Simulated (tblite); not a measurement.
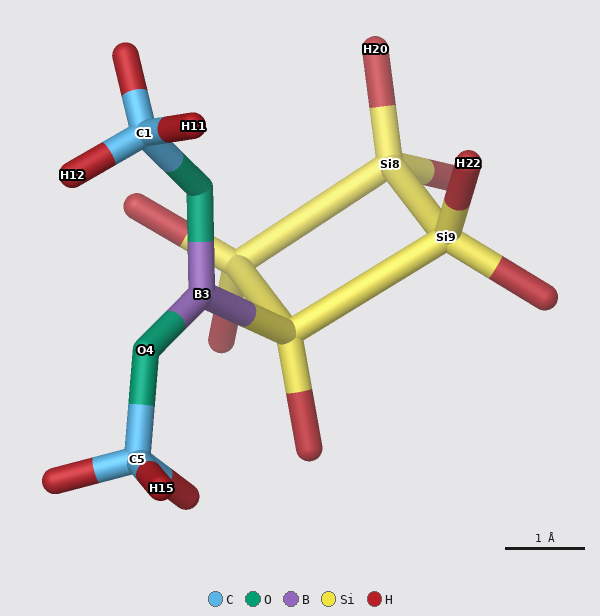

The input geometry (stick view, seen at a tilt; atoms are numbered from 1 in the order of the input).

**C$_{2}$H$_{13}$BO$_{2}$Si$_{4}$: frequency calculation**

- system: C$_{2}$H$_{13}$BO$_{2}$Si$_{4}$, SMILES COB(OC)[SiH]1[SiH2][SiH2][SiH2]1
- method: GFN2-xTB harmonic vibrations, gas phase (tblite 0.8.0)

It belongs to a series of runs on one base structure; here: H on Si replaced by B(OMe)2.

## The input
```
{"job": {"kind": "ir", "xc": "GFN2-xTB", "basis": "xTB"}, "charge": 0, "multiplicity": 1}
C     -2.174842     2.108104    -0.500797
O     -1.078231     1.234312    -0.344860
B     -1.194534    -0.113052    -0.213107
O     -2.442323    -0.644265    -0.246449
C     -2.749659    -2.007014    -0.158448
Si     0.581791    -0.904806    -0.020769
Si     2.090314    -0.478467    -1.798489
Si     3.452402     0.792910    -0.365049
Si     2.015112     0.297484     1.427216
H     -1.821535     2.995683    -1.027271
H     -2.559375     2.396005     0.480876
H     -2.975617     1.630026    -1.067022
H     -1.859223    -2.614955     0.023697
H     -3.216303    -2.327544    -1.094001
H     -3.459562    -2.153123     0.659550
H      0.591949    -2.355210     0.310255
H      2.735624    -1.646815    -2.416323
H      1.546199     0.222437    -2.972766
H      4.854903     0.369372    -0.236496
H      3.598413     2.215385    -0.710483
H      2.633737    -0.445757     2.535572
H      1.420351     1.448674     2.123332
```

The first line tells a small driver script what to run in tblite; the rest is the geometry in Å.

Run on 1 CPU thread, shared host.

Launch command:
```bash
OMP_NUM_THREADS=1 python <driver script> task.json out
```

## Output
```
mode    cm-1     km/mol
  1     -19.0      0.17
  2      12.4      0.12
  3      28.7      0.06
  4      53.4      0.07
  5      67.4      0.07
  6      80.3      0.08
  7     142.5      1.53
  8     156.8      5.18
  9     175.3      4.61
 10     184.6      0.79
 11     248.9      0.84
 12     283.5     39.20
 13     297.2      0.27
 14     319.3      0.31
 15     364.2      0.92
 16     368.2      1.88
 17     383.2      4.86
 18     390.1      4.54
 19     408.0      0.78
 20     414.9     25.15
 21     429.7     10.56
 22     469.0     14.97
 23     469.9     14.79
 24     483.4      6.81
 25     484.3      5.52
 26     571.3    214.08
 27     601.6    137.67
 28     609.1    203.15
 29     612.9    589.25
 30     648.1     32.28
 31     831.8    116.73
 32     837.8    489.23
 33     857.3    105.97
 34     986.6      7.74
 35    1032.6     83.00
 36    1124.7     11.52
 37    1135.7     31.76
 38    1140.7      1.34
 39    1149.0     21.78
 40    1201.1    205.04
 41    1248.5    442.77
 42    1400.1      3.18
 43    1419.0     21.24
 44    1467.8      2.85
 45    1471.7      0.49
 46    1478.9      4.76
 47    1480.5      4.10
 48    2002.3    303.05
 49    2137.6     52.22
 50    2145.1     14.36
 51    2158.6    158.52
 52    2163.5    343.08
 53    2168.2   1167.96
 54    2173.1    105.76
 55    2949.2     32.45
 56    2952.8     15.90
 57    2954.7     41.35
 58    2968.4     44.12
 59    2980.3     30.39
 60    2987.8     24.67
```

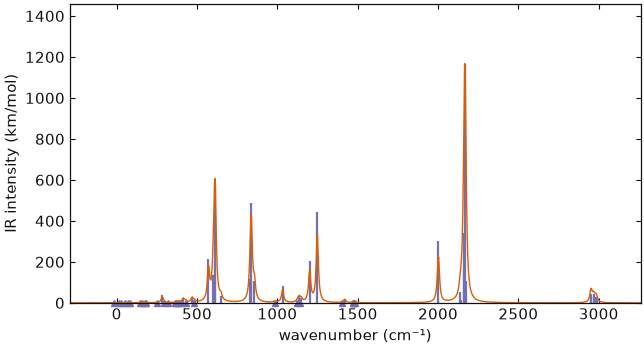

Harmonic infrared spectrum, unscaled: sticks (degenerate modes added up, dark ones marked on the axis) with a Lorentzian envelope of 16 cm⁻¹ full width, scaled to the tallest stick; imaginary modes are drawn at negative wavenumbers. 60 modes from 19i to 2988 cm⁻¹, 1 imaginary beyond 8i (19i cm⁻¹): not a clean minimum; so soft a mode can be a shallow saddle, an incomplete relaxation or noise of the force constants. The strongest line is at 2168 cm⁻¹ (1168 km/mol).

## Results in brief

```csv
quantity,value
outcome,converged
total energy,−739.7751 eV
zero-point energy,89.7250 kcal/mol
peak memory,0.18 GiB
```
